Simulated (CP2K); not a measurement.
**C3H4FNO (SMILES CC1=NC(F)O1) at IPEA1-xTB**

What is the vertical ionisation energy of C3H4FNO at IPEA1-xTB? 

Program for the calculation: CP2K 2026.2.

1 further run of the same task is left out (it didn't finish).

## (1) The molecule

The species is C3H4FNO (10 atoms), meant as a singlet with charge 0. As SMILES, `CC1=NC(F)O1`. The shape is that of a GFN2-xTB optimisation.

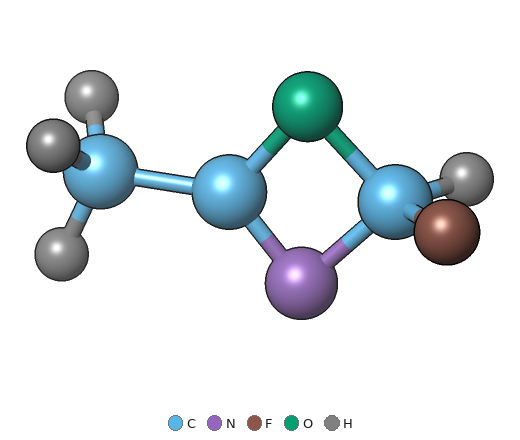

Viewed from a chosen angle; carbon blue, nitrogen purple, fluorine brown, oxygen teal, hydrogen grey.

## (2) Energy and gradient at IPEA1-xTB

molecule.xyz reads:

```xyz
10

C     -0.543180    -1.538550     0.159720
C      0.005720    -0.184160     0.062350
N      1.132600     0.350030     0.381480
C      0.589920     1.567440    -0.196690
F      0.423780     2.598900     0.636080
O     -0.641870     0.895010    -0.483170
H      0.194740    -2.191380     0.615750
H     -0.804910    -1.898650    -0.834130
H     -1.451920    -1.519460     0.759900
H      1.095140     1.920810    -1.101280
```

qs.inp reads:

```
&GLOBAL
    PROJECT qs
    RUN_TYPE ENERGY_FORCE
    PRINT_LEVEL MEDIUM
&END GLOBAL

&FORCE_EVAL
    METHOD Quickstep
    &DFT
        CHARGE 0
        MULTIPLICITY 1
        &QS
            METHOD XTB
            EPS_DEFAULT 1.0E-10
            &XTB
                GFN_TYPE TBLITE
                &TBLITE
                    METHOD IPEA1
                &END TBLITE
                CHECK_ATOMIC_CHARGES F
            &END XTB
        &END QS
        ! isolated system
        &POISSON
            PERIODIC NONE
            POISSON_SOLVER ANALYTIC
        &END POISSON
        ! SCF settings
        &SCF
            SCF_GUESS ATOMIC
            EPS_SCF 1.0E-07
            MAX_SCF 150
            ADDED_MOS 2
            &DIAGONALIZATION
                ALGORITHM STANDARD
            &END DIAGONALIZATION
            &MIXING
                METHOD DIRECT_P_MIXING
                ALPHA 0.4
            &END MIXING
        &END SCF
        &PRINT
            &MOMENTS
                PERIODIC F
                REFERENCE COM
                MAX_MOMENT 1
            &END MOMENTS
            &MO ON
                ENERGIES T
                OCCUPATION_NUMBERS T
                NDIGITS 6
                &EACH
                    QS_SCF 0
                &END EACH
                ADD_LAST NUMERIC
            &END MO
            &HIRSHFELD OFF
            &END HIRSHFELD
        &END PRINT
    &END DFT
    ! atoms, cell and kinds
    &SUBSYS
        ! box in angstrom
        &CELL
            ABC [angstrom] 14.6 16.8 13.9
            PERIODIC NONE
        &END CELL
        &TOPOLOGY
            COORD_FILE_NAME molecule.xyz
            COORD_FILE_FORMAT XYZ
            &CENTER_COORDINATES
            &END CENTER_COORDINATES
        &END TOPOLOGY
    &END SUBSYS
    ! extra output
    &PRINT
        &FORCES ON
        &END FORCES
    &END PRINT
&END FORCE_EVAL
```

The run is started by

```console
$ OMP_NUM_THREADS=1 cp2k.psmp qs.inp > qs.out
```

Log:

```text
CP2K| version string:                                       CP2K version 2026.2
 CP2K| Input file name                                                    qs.inp

 GLOBAL| Basis set file name                                           BASIS_SET
 GLOBAL| Potential file name                                           POTENTIAL
 GLOBAL| Coordinate file name                                       molecule.xyz
 GLOBAL| Method name                                                        CP2K
 GLOBAL| Project name                                                         qs
 GLOBAL| Run type                                                   ENERGY_FORCE
 GLOBAL| FFT library                                                       FFTW3
 GLOBAL| Diagonalization library                                       ScaLAPACK
 GLOBAL| Global print level                                               MEDIUM
 GLOBAL| Total number of message passing processes                             1
 GLOBAL| Number of threads for this process                                    1
 GLOBAL| CPU model name                                                  UNKNOWN

 CELL| Volume [angstrom^3]:                                          3409.392000
 CELL| Vector a [angstrom]:      14.600     0.000     0.000   |a| =    14.600000
 CELL| Vector b [angstrom]:       0.000    16.800     0.000   |b| =    16.800000
 CELL| Vector c [angstrom]:       0.000     0.000    13.900   |c| =    13.900000
 CELL| Angle (b,c), alpha [degree]:                                    90.000000
 CELL| Angle (a,c), beta  [degree]:                                    90.000000
 CELL| Angle (a,b), gamma [degree]:                                    90.000000
 CELL| Numerically orthorhombic:                                             YES
 CELL| Periodicity                                                          NONE

 GENERATE|  Preliminary Number of Bonds generated:                             0
 GENERATE|  Achieved consistency in connectivity generation.

                  #####   #####        #     #   #     #       #
                 #     # #     #      #    ##### #     #   # #####  ####
                 #     # #           #       #   ###   #       #   #    #
                 #     #  #####     #        #   #  #  #   #   #   ######
                 #   # #       #   #         #   #   # #   #   #   #
                 #    #  #     #  #          #   #  #  # # #   #    #   #
                  #### #  #####  #           #   ###   ##  #   #     ###

                                   IPEA1-xTB
                                 Version 0.0

 xTB| Parameter file                                             xTB1_parameters
 xTB| Basis expansion STO-NG                                                   6
 xTB| Basis expansion STO-NG for Hydrogen                                      4
 xTB| Repulsive pair potential accuracy                               0.1000E-09
 xTB| Repulsive enhancement factor                                      0.000000
 xTB| Halogen interaction potential                                            T
 xTB| Halogen interaction potential cutoff radius                         20.000
 xTB| Nonbonded interactions                                                   F
 xTB| vdW potential type:                                              DFTD3(BJ)
 xTB| D3 Dispersion: Parameter                                         dftd3.dat
 xTB| Huckel constants ks kp kd                        1.850     2.250     2.000
 xTB| Huckel constants ksp k2sh                                  2.080     2.850
 xTB| Mataga-Nishimoto exponent                                            2.000
 xTB| Repulsion potential exponent                                         1.500
 xTB| Coordination number scaling kcn(s) kcn(p) kc     0.006    -0.003    -0.005
 xTB| Electronegativity scaling                                           -0.007
 xTB| Halogen potential scaling kxr kx2                          1.300     0.440
 xTB| SCC mixer:                                                       AUTO
 xTB| tblite accuracy:                                                 1.000E+00
 xTB| tblite SCC mixer damping:                                            0.400
 xTB| tblite SCC mixer iterations:                                           250
 xTB| tblite SCC mixer memory:                                               250
 xTB| tblite SCC mixer solver:                                         GVD
 xTB| tblite SCC mixer omega0:                                         1.000E-02
 xTB| tblite SCC mixer min weight:                                     1.000E+00
 xTB| tblite SCC mixer max weight:                                     1.000E+05
 xTB| tblite SCC mixer weight factor:                                  1.000E-02

 ATOMIC KIND INFORMATION

  1. Atomic kind: C                                     Number of atoms:       3

     Orbital Basis Set                                                 C _STO-9G

       Number of orbital shell sets:                                           3
       Number of orbital shells:                                               3
       Number of primitive Cartesian functions:                               21
       Number of Cartesian basis functions:                                    5
       Number of spherical basis functions:                                    5
       Norm type:                                                              3

     AE Potential information for                                         Carbon
       Gaussian exponent of the core charge distribution:               3.373250
       Electronic configuration (s p d ...):                       2   2   0   0

[... 129 lines left out ...]
 SCF WAVEFUNCTION OPTIMIZATION

  Step     Update method      Time    Convergence         Total energy    Change
  ------------------------------------------------------------------------------
     1 TBLite/Diag 0.40E+00    0.0     2.90518616       -23.7074690487 -2.37E+01
     2 TBLite/Diag 0.40E+00    0.0     2.75919555       -17.2554351634  6.45E+00
     3 TBLite/Diag 0.40E+00    0.0     0.20959538       -20.7862836711 -3.53E+00
     4 TBLite/Diag 0.40E+00    0.0     0.17001403       -22.2685623120 -1.48E+00
     5 TBLite/Diag 0.40E+00    0.0     0.10508637       -22.7911452697 -5.23E-01
     6 TBLite/Diag 0.40E+00    0.0     0.03427906       -22.9164127881 -1.25E-01
     7 TBLite/Diag 0.40E+00    0.0     0.05410917       -23.0836973146 -1.67E-01
     8 TBLite/Diag 0.40E+00    0.0     0.26655723       -23.4149420363 -3.31E-01
     9 TBLite/Diag 0.40E+00    0.0     0.06915351       -23.3995175230  1.54E-02
    10 TBLite/Diag 0.40E+00    0.0     0.05780975       -23.3550537514  4.45E-02
    11 TBLite/Diag 0.40E+00    0.0     0.17542619       -23.4170163675 -6.20E-02
    12 TBLite/Diag 0.40E+00    0.0     0.03232643       -23.4187681637 -1.75E-03
    13 TBLite/Diag 0.40E+00    0.0     0.00732028       -23.4186991011  6.91E-05
    14 TBLite/Diag 0.40E+00    0.0     0.00471563       -23.4187841937 -8.51E-05
    15 TBLite/Diag 0.40E+00    0.0     0.00047356       -23.4187875314 -3.34E-06
    16 TBLite/Diag 0.40E+00    0.0     0.00047089       -23.4187879391 -4.08E-07
    17 TBLite/Diag 0.40E+00    0.0     0.00007726       -23.4187879525 -1.35E-08
    18 TBLite/Diag 0.40E+00    0.0     0.00000951       -23.4187879527 -1.52E-10
    19 TBLite/Diag 0.40E+00    0.0     0.00000261       -23.4187879527 -3.80E-12
    20 TBLite/Diag 0.40E+00    0.0     0.00000093       -23.4187879527 -5.12E-12
    21 TBLite/Diag 0.40E+00    0.0     0.00000065       -23.4187879527 -9.20E-13
    22 TBLite/Diag 0.40E+00    0.0     0.00000014       -23.4187879527 -2.13E-14
    23 TBLite/Diag 0.40E+00    0.0     0.00000003       -23.4187879527  2.49E-14

  *** SCF run converged in    23 steps ***

  Core Hamiltonian energy:                                    -23.68912978480928
  Repulsive potential energy:                                   0.22447517383680
  Electrostatic energy:                                         0.04852165023494
  Self-consistent dispersion energy:                            0.00000000000000
  Non-self consistent dispersion energy:                       -0.00265499194101
  Correction for halogen bonding:                               0.00000000000000
  Electronic entropic energy:                                  -0.00000000000000
  Fermi energy:                                                -0.26674839982633

  Total energy:                                               -23.41878795267856
  Total energy (extrapolated to T->0):                        -23.41878795267856

 MULLIKEN POPULATION ANALYSIS

  # Atom   Element   Kind        Atomic population                    Net charge
       1     C          1                 4.044844                     -0.044844
       2     C          1                 3.806463                      0.193537
       4     C          1                 3.756648                      0.243352
[... 6 lines of this table left out ...]
      10     H          5                 0.903468                      0.096532
 # Total charge                          34.000000                      0.000000

 TB_DIPOLE| Dipole type                                             non-periodic
 TB_DIPOLE| Ref. Point [Bohr]      14.37891726      16.82560049      13.65639558
 TB_DIPOLE| Moment [a.u.]          -0.22060833      -0.91001591      -0.43476209
 TB_DIPOLE| Moment [Debye]         -0.56073039      -2.31302950      -1.10505491
 TB_DIPOLE| Derivative [a.u.]       0.00000000       0.00000000       0.00000000

 MO| EIGENVALUES AND OCCUPATION NUMBERS
 MO|
 MO|  Index      Eigenvalue [a.u.]        Eigenvalue [eV]             Occupation
 MO|      1              -1.100386             -29.943019               2.000000
 MO|      2              -1.033092             -28.111868               2.000000
 MO|      3              -0.954980             -25.986340               2.000000
[... 34 lines of this table left out ...]
 MO|     38              40.959864            1114.574586               0.000000
 MO| Sum:                                                              34.000000
 MO| E(Fermi):           -0.266748 a.u.         -7.258593 eV
 MO| Band gap:            0.220267 a.u.          5.993778 eV

 ENERGY| Total FORCE_EVAL ( QS ) energy [hartree]            -23.418787952678557

 FORCES| Atomic forces [hartree/bohr]
 FORCES|   Atom     x               y               z               |f|
 FORCES|      1 -2.28472407E-03  1.09681296E-03 -1.83167043E-03   3.12697606E-03
 FORCES|      2 -6.19436909E-03  6.10786937E-03 -3.27134976E-03   9.29397686E-03
 FORCES|      3  2.03545343E-03 -1.75401624E-03  5.79096261E-03   6.38395579E-03
[... 7 lines of this table left out ...]
 FORCES| Sum    -1.11889664E-16  2.05564732E-16  1.43982049E-16
 FORCES| Total atomic force                                       2.74785346E-16

 MEMORY| Estimated peak process memory [MiB]                                 144

 -------------------------------------------------------------------------------
 ----                             MULTIGRID INFO                            ----
 -------------------------------------------------------------------------------
 total grid count     :          9120              cutoff [a.u.]            1.00

 -------------------------------------------------------------------------------
 -                                                                             -
 -                                T I M I N G                                  -
 -                                                                             -
 -------------------------------------------------------------------------------
 SUBROUTINE                       CALLS  ASD         SELF TIME        TOTAL TIME
                                MAXIMUM       AVERAGE  MAXIMUM  AVERAGE  MAXIMUM
 CP2K                                 1  1.0    0.003    0.003    0.061    0.061
 qs_forces                            1  2.0    0.000    0.000    0.049    0.049
 qs_energies                          1  3.0    0.000    0.000    0.043    0.043
 scf_env_do_scf                       1  4.0    0.000    0.000    0.038    0.038
 scf_env_do_scf_inner_loop           23  5.0    0.002    0.002    0.038    0.038
 qs_scf_new_mos                      23  6.0    0.000    0.000    0.031    0.031
 cp_dbcsr_plus_fm_fm_t               25  7.9    0.000    0.000    0.017    0.017
 calculate_dm_sparse                 24  7.0    0.000    0.000    0.016    0.016
 dbcsr_multiply_generic              25  8.9    0.001    0.001    0.012    0.012
 qs_init_subsys                       1  2.0    0.002    0.002    0.007    0.007
 eigensolver                         24  7.0    0.001    0.001    0.007    0.007
 copy_dbcsr_to_fm                    47  7.4    0.000    0.000    0.006    0.006
 make_m2s                            50  9.9    0.000    0.000    0.006    0.006
 dbcsr_complete_redistribute         97  9.2    0.003    0.003    0.006    0.006
 qs_diis_b_step                      22  7.0    0.000    0.000    0.005    0.005
 -------------------------------------------------------------------------------

 -------------------------------------------------------------------------------
```

Wall time 0.3 s (1 thread of Arm Neoverse V1, shared host).

(Part 1 of 2 ends here.)
